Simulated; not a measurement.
# Bands of GaSe along high-symmetry lines

A single layer of GaSe with a hexagonal cell, 4.8 Å from its lowest to its highest nuclei; a = 3.817 Å in the plane. These bands were taken from a PBE calculation with spin–orbit coupling by the program (a plane-wave cutoff of 420 eV and 9 × 9 × 1 k-points). Dots are the computed points. Zero is the top of the valence band.

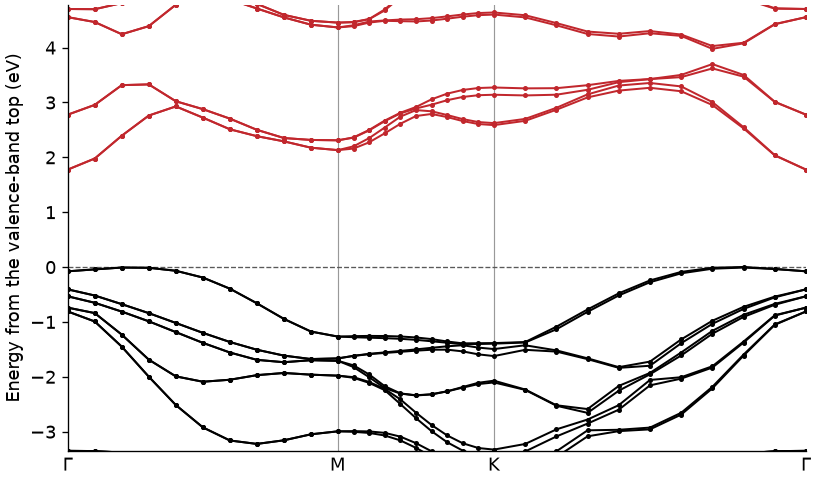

On the lines shown, the highest filled state is between Γ and K (about 20 % of the way from Γ), the lowest empty one at Γ. That makes an indirect gap of 1.77 eV. Vertical transitions start at 1.85 eV, at Γ. Another maximum, between Γ and M (about 20 % of the way from Γ), lies only 10 meV lower. PBE as a rule gives too small a gap, so the measured one is probably larger.

| point | highest filled (eV) | lowest empty (eV) | difference (eV) |
| --- | --- | --- | --- |
| Γ | −0.08 | 1.77 | 1.85 |
| M | −1.27 | 2.13 | 3.40 |
| K | −1.39 | 2.59 | 3.97 |

Measured cost: 16 s on 1 × NVIDIA H100 80GB HBM3 (shared by up to 6 runs) with 3 threads of AMD EPYC 7R13 (Zen 3), shared host (SCF and bands, PBE, spin-orbit, GaSe, 4 atoms, k-mesh 9×9×1, cutoff 420 eV).
